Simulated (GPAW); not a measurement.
# Eigenchannels: Si chain with a Sn atom on top of one atom

The transmission of a Si chain with a Sn atom on top of one atom is taken apart here into eigenchannels, independent ways through the junction (PBE in GPAW, DZP basis). They are numbered by size at each energy, so that one number can stand for different waves at different energies. The atoms stand where they were built, without relaxation. Spin–orbit coupling is left out. Both spins are treated alike.

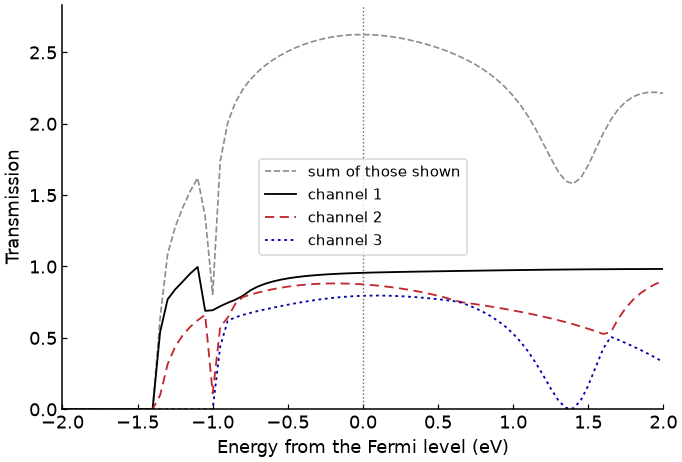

At the Fermi level channel 1, channel 2 and channel 3 pass 0.96, 0.87 and 0.79 of an electron wave for each spin. In this window channel 2 passes more than a tenth only from −1.30 eV on. The leads are straight, evenly spaced chains, which a free chain of such atoms needn't be.

Values given without a source come from calculations.

Cost of the run (GPAW, transmission, PBE, LCAO, Si11Sn, 12 atoms, k-mesh 1×1×3, basis dzp, transverse mesh 1×1): 56 s of wall time on 1 thread of Arm Neoverse N1, shared host.
